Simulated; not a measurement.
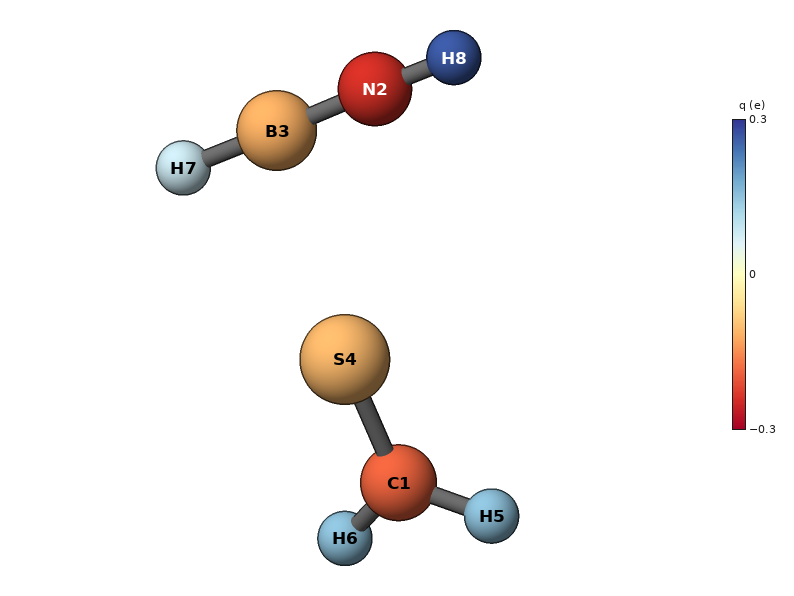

Atoms are coloured by their Mulliken charges. The computed structure is the end point of a PBE0-D4/def2-TZVP optimisation. No frequency run is at hand to confirm it as a minimum. Level of theory: RKS PBE0-D4/def2-TZVP.

Q: Which atom carries the highest charge (most positive or least negative)?

A: H8 (0.26 e).

Q: And the lowest?

A: N2 (−0.24 e).

List the Mulliken charges.

```tsv
atom	value (e)
C1	−0.19
N2	−0.24
B3	−0.11
S4	−0.10
H5	0.15
H6	0.15
H7	0.08
H8	0.26
```

Mulliken values depend strongly on the basis set and can even reverse the polarity of a bond.

The PBE0-D4/def2-TZVP run behind this (8 atoms in its input) took 45 s (wall time) on 2 threads of Arm Neoverse V2. The host was shared, and the program was a development build.
